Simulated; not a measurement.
## Electronic structure of C2H8O2Si (Si(OMe)2H2) in real space

```yaml
atoms:
  - { symbol: Si, position_ang: [-0.9686, 0.0015, -0.6895] }
  - { symbol: O, position_ang: [-0.9105, -0.7018, 0.8104] }
  - { symbol: C, position_ang: [-0.7657, 0.0036, 2.0126] }
  - { symbol: H, position_ang: [-1.4708, 0.8530, 2.0851] }
  - { symbol: H, position_ang: [0.2578, 0.4017, 2.1341] }
  - { symbol: H, position_ang: [-0.9693, -0.6784, 2.8527] }
  - { symbol: O, position_ang: [0.4691, 0.7023, -1.1246] }
  - { symbol: C, position_ang: [1.6512, -0.0049, -1.3822] }
  - { symbol: H, position_ang: [1.4869, -0.8553, -2.0705] }
  - { symbol: H, position_ang: [2.1022, -0.4018, -0.4550] }
  - { symbol: H, position_ang: [2.3783, 0.6755, -1.8519] }
  - { symbol: H, position_ang: [-1.9534, 1.1172, -0.7050] }
  - { symbol: H, position_ang: [-1.3073, -1.1126, -1.6163] }
```

Geometry: PBE0-D4/def2-SVP.

Theory: RKS PBE0-D4/def2-TZVP.

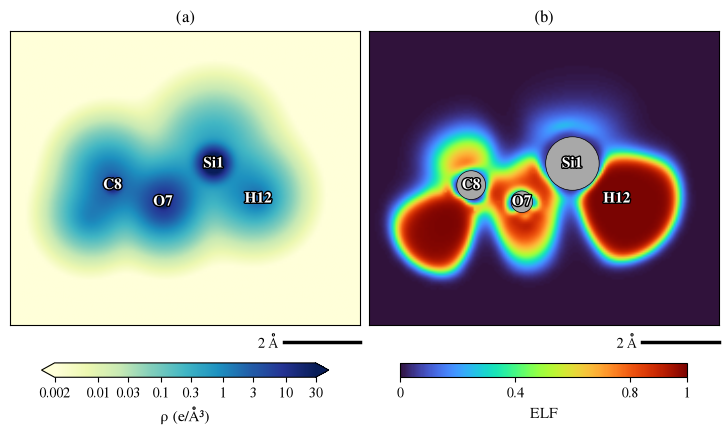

Figure 1. (a) total electron density; (b) ELF on the plane of atoms O7, Si1 and H12. Grey discs cover the atomic cores in the ELF map.

Read the bonding off the picture.

The section cuts through Si, O, C and H sites. C–O (1.40 Å): ρ is about 2.1 e/Å³ halfway, with its minimum of 1.8 e/Å³ about 0.5 Å from C; the ELF peaks at about 0.90 between the atoms: a shared but strongly polarised pair. Si–O (1.66 Å): the density is about 1.2 e/Å³ at the midpoint; the ELF peaks at about 0.85 between the atoms: a shared but strongly polarised pair. Si–H (1.49 Å): ρ is about 0.83 e/Å³ halfway; the ELF climbs to about 1 towards the hydrogen, as it does in any bond to H. The ELF also peaks beside O7, away from the bonds: lone-pair regions.

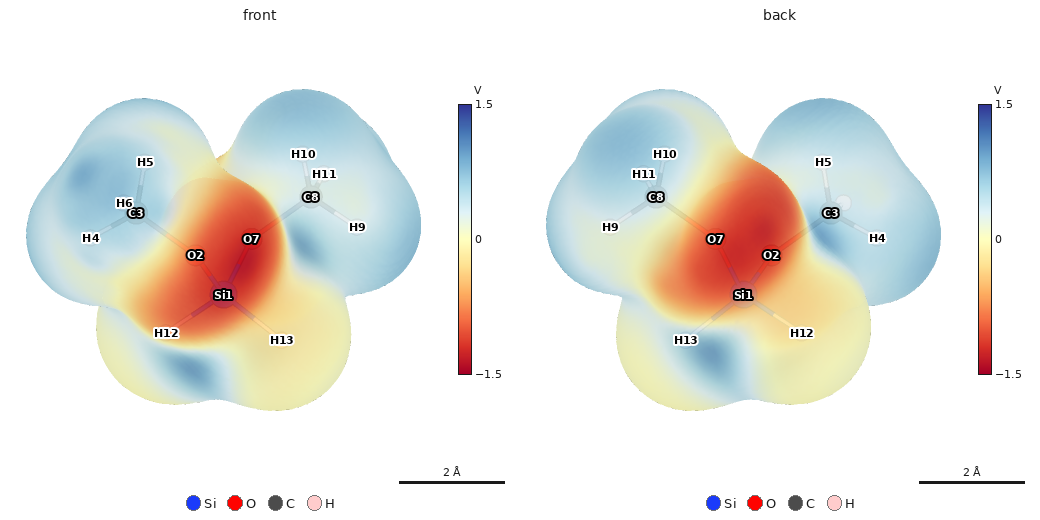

Figure 2. The molecular electrostatic potential painted on the density surface at 0.002 e/bohr³, seen from the front and from behind; red is negative and blue positive.

Which sites attract a positive test charge, and which a negative one?

A positive charge is drawn to the negative regions and a negative charge to the positive ones. The most negative region (about −1.3 V) lies over O2 and O7, the most positive (about +0.9 V) over Si1 and H6.

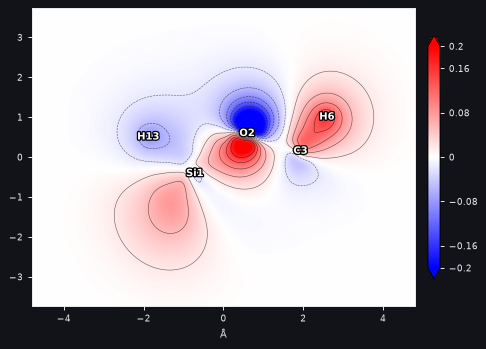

Figure 3. The HOMO on the plane of atoms Si1, O2 and C3 (values in Å⁻³ᐟ²; the overall sign is arbitrary).

Describe this orbital and give its energy.

It lies mainly on O2 (about 30 %), O7 (about 30 %), C8 (about 5 %) and C3 (about 5 %). Its energy is −8.19 eV.

Cost: the PBE0-D4/def2-TZVP single point behind this (13 atoms in its input) took 14 s of wall time on 4 threads of Intel Xeon at 2.5 GHz. The command was `dft run in.yaml --threads 4 --pin off --events-out ev --progress --plain --max-ram 4787MiB`. The host was shared with other jobs. The program was a development build.
